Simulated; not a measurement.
## Electronic structure of CmI$_{3}$ in real space

```
CELL_PARAMETERS angstrom
6.14954 0.00000 0.00000
0.00000 6.14954 0.00000
0.00000 0.00000 12.29908
ATOMIC_POSITIONS crystal
Cm 0.00000 0.00000 0.00000
I 0.50000 0.00000 0.00000
I 0.00000 0.00000 0.25000
I 0.00000 0.50000 0.00000
Cm 0.00000 0.00000 0.50000
I 0.50000 0.00000 0.50000
I 0.00000 0.00000 0.75000
I 0.00000 0.50000 0.50000
```

Space group Pm-3m (the run itself found P4/mmm); started from the ReO3 prototype, which need not be the ambient phase; the SCF solution may not be the lowest one; no Hubbard U on the f states and no spin–orbit coupling; spin-polarised.

Level of theory: DFT PBE, scalar-relativistic, plane waves, PAW.

The density is the valence pseudo-density of a PAW calculation; it isn't the true density close to the nuclei.

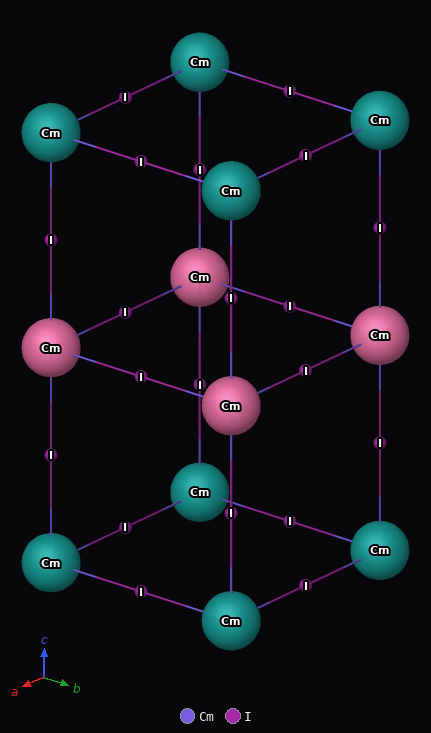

Figure 1. Isosurfaces of the spin density (up minus down) at +0.8 (teal) and −0.8 e/Å³ (pink), seen at an oblique angle. Sticks mark near contacts.

Question: Which atoms carry the moments, and with what signs?

Answer: The largest spin moments sit on Cm: +6.7 μB and −6.7 μB in one cell of 8 atoms: antiferromagnetic in this solution, which needn't be the ground state, with some nearest magnetic neighbours parallel and some opposed. The cell of the calculation (8 atoms) carries 0.0 μB of net spin moment.

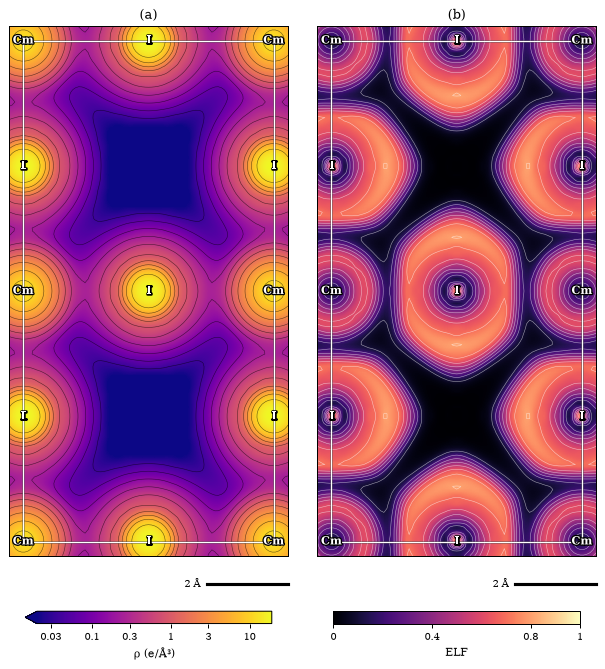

Figure 2. (a) valence pseudo-density; (b) electron localisation function on the (100) plane of the cell of the magnetic structure.

Question: What do the fields say about this system?

Answer: Atoms in the plane: Cm and I. Cm–I (3.07 Å): ρ at the midpoint is about 0.26 e/Å³; the ELF is about 0.30 at the midpoint and 0.20 at its lowest between the atoms; no shared electron pair shows on this line. Between the atoms the lowest density in this plane is 0.003 e/Å³. The features right at Cm lie inside the PAW spheres, where the map follows smoothed inner orbitals and isn't to be read closely.

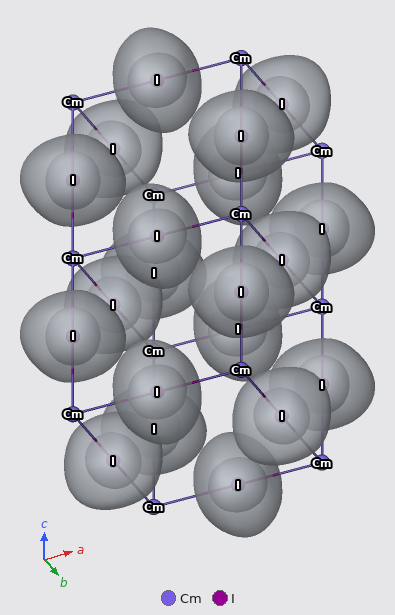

Figure 3. Isosurface of the electron localisation function at 0.65 (grey), seen at an oblique angle. Only the valence region is drawn (cores and ρ < 0.01 e/Å³ removed). Sticks mark near contacts.

Question: Where are the electrons localised?

Answer: The ELF exceeds this value in six regions wrapped around I (the valence shell of each), counted in one cell of 8 atoms. Regions shared between cells count once.

Cost: a run of the PBE single point behind this (8 atoms in its input) took 33 s of wall time on 2 threads of Arm Neoverse V2, with a peak memory of 1.3 GiB. The command was `dft run input.yaml --threads 2 --pin off --max-ram 3072MiB --backend cpu --events-out ev --progress --plain --runs-dir out`. The host was shared, so the time is rough. The program was a development build.
